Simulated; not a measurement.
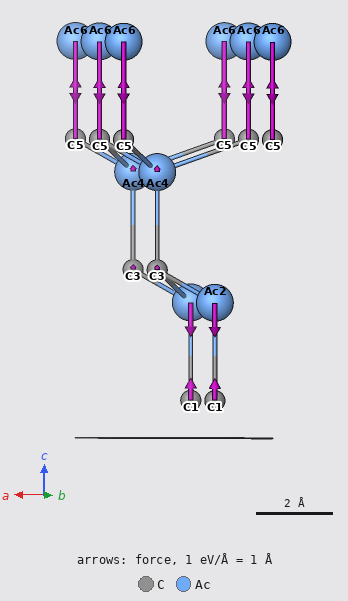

Starting geometry of a slab of composition AcC (cut from the F-43m phase) with the computed forces as purple arrows. A ball-and-stick model of the 1 × 2 repeat of the cell, outlined in the plane, without the vacuum, seen from a free direction.

The slab is the (1 1 1) face of AcC.

Method: DFT PBE, scalar-relativistic, plane waves, PAW.

The input:
```yaml
crystal:
  lattice:
    - [4.2552739108, 0.0, 0.0]
    - [-2.1276369554, 3.6851753068, 0.0]
    - [0.0, 0.0, 24.5546456474]
  atoms:
    - { symbol: C, position: [0.3333333333, 0.6666666667, 0.3054411824] }
    - { symbol: Ac, position: [0.3333333333, 0.6666666667, 0.4115641738] }
    - { symbol: C, position: [0.6666666667, 0.3333333333, 0.4469385043] }
    - { symbol: Ac, position: [0.6666666667, 0.3333333333, 0.5530614957] }
    - { symbol: C, position: [0.0, 0.0, 0.5884358262] }
    - { symbol: Ac, position: [0.0, 0.0, 0.6945588176] }
basis:
  ecutwfc: 600
  ecutrho_ratio: 5
kpoints:
  mp_grid: { grid: [9, 9, 1] }
hamiltonian:
  xc: pbe
scf:
  occupations: { method: gaussian, width: 0.1 }
output:
  forces: true
  eigenvalues: true
  write_density: true
  write_potential: true
  elf: true
  volumetric_format: npy
relax:
  adjacent_minimum: "off"
  f_tol: 0.02
  max_steps: 60
efield:
  axis: 3
  dipole_correction: true
  ramp_width: 0.04
```

Run as
```bash
dft run input.yaml --threads 2 --pin off --max-ram 4096MiB --backend cpu --events-out ev --progress --plain --runs-dir out
```

Is this structure relaxed? If not, where do the atoms go?

Answer. It isn't relaxed: the largest force vector, on Ac atoms, is 1.68 eV/Å. The atoms end up moving mostly along the starting forces (cosine between the two patterns 0.91). After 5 accepted moves (6 points after the start) the energy has fallen by 0.427 eV per cell of the calculation. Largest force component: 1.7 eV/Å at the start, 0.01 eV/Å at the end. 1 step only repeated the SCF at the same geometry. The largest move relative to the structure's centre is that of Ac6, 0.19 Å along the normal (−c). By element the largest moves are Ac 0.19 Å, C 0.16 Å. The lattice vectors keep their values. Among the contacts that change: C5–Ac6 2.606 → 2.307 Å, C1–Ac2 2.606 → 2.345 Å, C3–Ac4 2.606 → 2.667 Å, Ac2–C3 2.606 → 2.633 Å.

The PBE relaxation behind this (6 atoms in its input) took 3.4 min (wall time) on 2 threads of Arm Neoverse V1, with a peak memory of 1.4 GiB. The host was shared, and the program was a development build.
